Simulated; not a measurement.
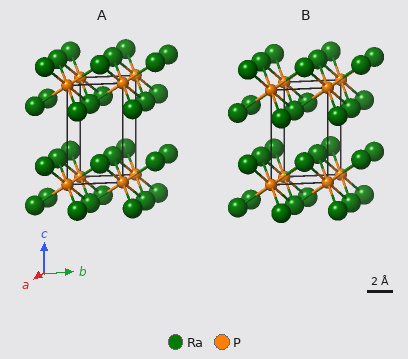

Two geometries of a crystal of Ra₂P (built on the antiCdI2 type) (coarse preliminary run), drawn at one scale. One is the start of a relaxation, the other its converged end. The picture is a ball-and-stick view of the cell of the calculation, seen slightly off an axis.

These are results of an electronic-structure code, DFT PBEsol, scalar-relativistic, plane waves, PAW, not measurements. Set-up: plane-wave cutoff 600 eV; k-point mesh 6 × 6 × 4; occupations gaussian; smearing width 0.05 eV; no spin polarisation; cell relaxed at fixed volume; force threshold 0.04 eV/Å; at most 40 steps.

### Which one is relaxed?

Structure A is the relaxed one. Over 3 accepted moves (4 points after the start) the energy falls by 0.312 eV per cell of the calculation. The largest force component goes from 1.2 to 0.026 eV/Å. Pressure: −1.79 GPa at the start and 0.56 GPa at the end. At 1 point the geometry stayed and the basis and grid were re-selected for the new cell (energy shift of less than 0.05 meV per cell of the calculation at most each time). The largest moves relative to the cell, 0.26 Å, are those of Ra atoms. P stays in place. The drawn cell changes at constant volume: a = b 4.744 → 4.635 Å (−2.3 %), c 7.652 → 8.016 Å (+4.8 %). Some distances before and after: P–Ra 3.349 → 3.205 Å. Among the angles between lasting bonds that change: P–Ra–P 90.2° → 92.6°, Ra–P–Ra 90.2° → 92.6°, Ra–P–Ra 89.8° → 87.4°. The space group stays P-3m1 (No. 164).

Cost: the PBEsol fixed-volume relaxation behind this (3 atoms in its input) took 9.2 s on 4 threads of Intel Xeon Gold 6455B (Sapphire Rapids), with a peak memory of 0.9 GiB. Command: `dft run input.yaml --threads 4 --pin off --max-ram 4096MiB --backend cpu --events-out ev --progress --plain --runs-dir out`. The host was shared with other jobs. The program was a development build.
